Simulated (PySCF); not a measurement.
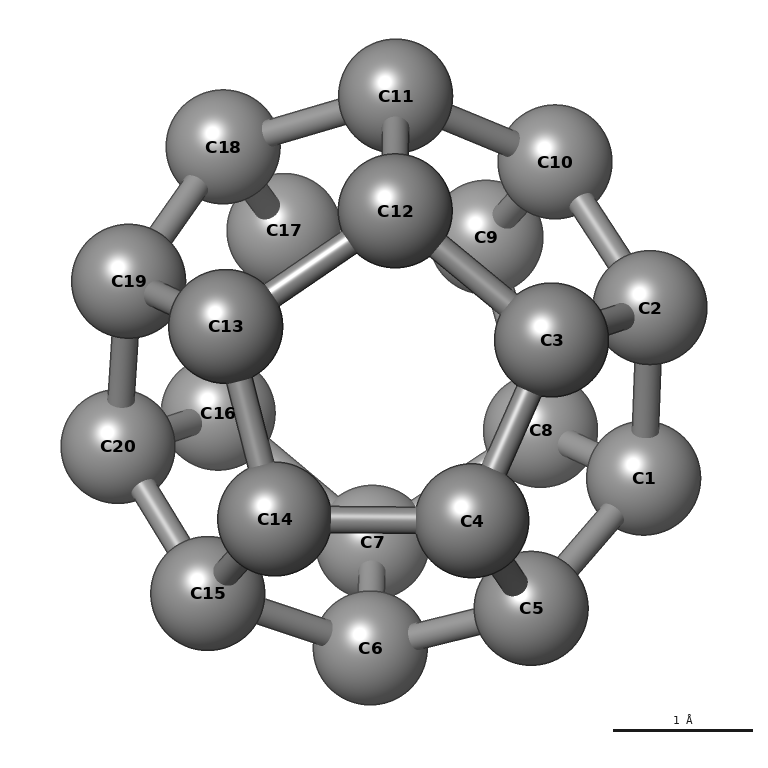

State: charge +2, singlet. Geometry: a frame of a GFN2-xTB molecular-dynamics simulation, not a minimum.

Give the bond lengths. The first entries will do.

```json
{"bond": "C1–C2", "length (Å)": "1.461"}
{"bond": "C1–C5", "length (Å)": "1.465"}
{"bond": "C1–C8", "length (Å)": "1.446"}
{"bond": "C2–C3", "length (Å)": "1.456"}
{"bond": "C2–C10", "length (Å)": "1.452"}
{"bond": "C3–C4", "length (Å)": "1.431"}
{"bond": "C3–C12", "length (Å)": "1.468"}
{"bond": "C4–C5", "length (Å)": "1.453"}
{"bond": "C4–C14", "length (Å)": "1.427"}
{"bond": "C5–C6", "length (Å)": "1.425"}
{"bond": "C6–C7", "length (Å)": "1.431"}
{"bond": "C6–C15", "length (Å)": "1.445"}
{"bond": "C7–C8", "length (Å)": "1.463"}
{"bond": "C7–C16", "length (Å)": "1.457"}
{"bond": "C8–C9", "length (Å)": "1.454"}
{"bond": "C9–C10", "length (Å)": "1.434"}
{"bond": "C9–C17", "length (Å)": "1.464"}
{"bond": "C10–C11", "length (Å)": "1.475"}
{"bond": "C11–C12", "length (Å)": "1.462"}
{"bond": "C11–C18", "length (Å)": "1.504"}
{"bond": "C12–C13", "length (Å)": "1.486"}
{"bond": "C13–C14", "length (Å)": "1.440"}
{"bond": "C13–C19", "length (Å)": "1.444"}
{"bond": "C14–C15", "length (Å)": "1.466"}
```

The run behind this (20 atoms in its input) took 38 s on one thread of Arm Neoverse V2, with a peak memory of 0.67 GiB. The host was shared, so the time is rough.
